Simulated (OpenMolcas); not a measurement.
**C2H3FO (SMILES FC1CO1) at HF/ANO-XS-VDZP (DKH3, Cholesky decomposition, population LoProp)**

Aim: the vertical electron affinity of C2H3FO at HF/ANO-XS-VDZP (DKH3, Cholesky decomposition, population LoProp), from 2 runs. 

The calculation is run with OpenMolcas 26.06.

4 further runs of the same task are left out: 4 set aside as unsound or not needed.

### Step 1. The structure to begin with

C2H3FO has 7 atoms, charge 0, and is taken as a singlet. As SMILES, `FC1CO1`. Geometry: relaxed at PBE0-D4/def2-TZVP.

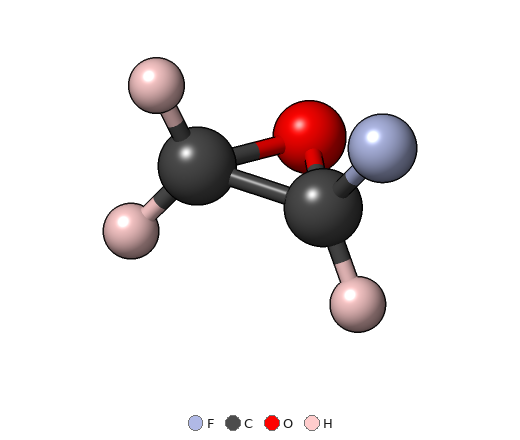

Viewed from a chosen angle; fluorine light blue, carbon dark grey, oxygen red, hydrogen pink.

### Step 2. The charge distribution at HF/ANO-XS-VDZP (DKH3, Cholesky decomposition, population LoProp)

The input, coord.xyz:

```xyz
7

F     -1.230100    -1.269700    -0.057100
C     -0.627800    -0.077500    -0.262000
C      0.671400     0.163600     0.333400
O      0.484900    -0.107900    -1.067700
H     -1.366000     0.696000    -0.457000
H      0.995700     1.172200     0.572500
H      1.133100    -0.644700     0.892200
```

The input, job.input:

```
>>> EXPORT MOLCAS_PRINT=2
&GATEWAY
Coord=coord.xyz
Basis=ANO-XS-VDZP
Group=NoSym
&SEWARD
High
Relativistic=R03O02
Expert
&SCF
PrOrbitals=1 1
&LOPROP
NoField
```

On the command line:

```bash
$ export MOLCAS_MEM=1860
$ pymolcas job.input > job.log
```

Output:

```text
--- Start Module: gateway ---
[...]
--- Stop Module: gateway /rc=_RC_ALL_IS_WELL_ ---
[...]
 ###    WARNING:  EXPERT option is ON!                                       ###
 ###############################################################################
               SEWARD will generate:
[...]
      Basis functions           71
[...]
--- Start Module: scf ---
[...]
       Convergence after  11 Iterations
[...]
::    Total SCF energy                               -251.8950186446
[...]
      Total spin, S                                     0.0000000000
[...]
      Total electronic charge=   32.000000
      Total            charge=   -0.000000
[...]
      Dipole Moment (debye):
      Origin of the operator (angstrom)=   -0.2309   -0.3802   -0.2627
                   X=  1.1451E-01               Y=  1.8821E+00               Z=  1.7676E+00           Total=  2.5845E+00
      Quadrupole Moment (debye*angstrom):
[...]
--- Stop Module: scf /rc=_RC_ALL_IS_WELL_ ---
[...]
--- Start Module: loprop ---
[...]
--- Stop Module: loprop /rc=_RC_ALL_IS_WELL_ ---
[...]
```

Run time: 5.7 s. Hardware: 1 thread of Arm Neoverse V1, shared host; peak memory 0.24 GiB.

Atomic charges (e):

```tsv
atom	Mulliken	program's own
F1	-0.286	-0.350
C2	+0.284	+0.438
C3	-0.206	-0.040
O4	-0.354	-0.469
H5	+0.177	+0.135
H6	+0.185	+0.140
H7	+0.200	+0.146
```

### Step 3. The doublet anion

coord.xyz is that of step 2.

The input, job.inp:

```
&GATEWAY
 Coord=coord.xyz
 Basis=ANO-XS-VDZP
 Group=NoSym

&SEWARD
 High
 Relativistic=R03O02
 Expert

&SCF
 UHF
 Charge=-1
 Spin=2
 PrOrbitals=1 1

&LOPROP
 NoField
```

On the command line:

```bash
$ export MOLCAS_MEM=1860
$ pymolcas job.inp > job.log
```

Output:

```text
--- Start Module: gateway ---
[...]
--- Stop Module: gateway /rc=_RC_ALL_IS_WELL_ ---
[...]
 ###    WARNING:  EXPERT option is ON!                                       ###
 ###############################################################################
               SEWARD will generate:
[...]
      Basis functions           71
[...]
--- Start Module: scf ---
[...]
       Convergence after  29 Iterations
[...]
::    Total SCF energy                               -251.6759175556
[...]
      Total spin, S                                     0.5039107971
[...]
      Total electronic charge=   33.000000
      Total            charge=   -1.000000
[...]
      Dipole Moment (debye):
      Origin of the operator (angstrom)=   -0.2309   -0.3802   -0.2627
                   X= -4.1075E+00               Y= -2.8314E+00               Z= -1.8640E+00           Total=  5.3257E+00
      Center of Charge (angstrom)
[...]
--- Stop Module: scf /rc=_RC_ALL_IS_WELL_ ---
[...]
--- Start Module: loprop ---
[...]
--- Stop Module: loprop /rc=_RC_ALL_IS_WELL_ ---
[...]
```

Run time: 16 s. Hardware: 1 thread of Arm Neoverse V1, shared host; peak memory 0.24 GiB.

Atomic charges (e):

```tsv
atom	Mulliken	program's own
F1	-0.331	-0.386
C2	+0.282	+0.390
C3	+0.108	-0.177
O4	-0.436	-0.532
H5	+0.028	+0.045
H6	-0.487	-0.276
H7	-0.164	-0.063
```

### Step 4. Summary of results

Level: HF/ANO-XS-VDZP (DKH3, Cholesky decomposition, population LoProp).

```
                                         quantity          value
                     singlet C2H3FO: total energy  -251.89502 Eh
                    singlet C2H3FO: dipole moment         2.58 D
                      singlet C2H3FO: HOMO energy      -12.49 eV
                      singlet C2H3FO: LUMO energy        6.33 eV
                    singlet C2H3FO: HOMO–LUMO gap       18.82 eV
                      doublet anion: total energy  -251.67592 Eh
doublet anion: HOMO energy (highest over α and β)        5.50 eV
 doublet anion: LUMO energy (lowest over α and β)       11.61 eV
                              doublet anion: ⟨S²⟩          0.758
vertical electron affinity (to the doublet anion)      -5.962 eV
```

What this shows: The anion lies 5.96 eV (575 kJ/mol) above the neutral: the electron isn't bound at this level, and such a value depends on the basis. Without diffuse functions anions come out too high. Hartree–Fock misses the correlation that binds many anions. Mulliken charges (doublet anion) run from -0.49 on H6 to +0.28 on C2; they depend strongly on the basis. The HOMO (doublet anion) lies at positive energy, 5.50 eV: the electron is unbound at this level or held by a compact basis; values depend on the basis.
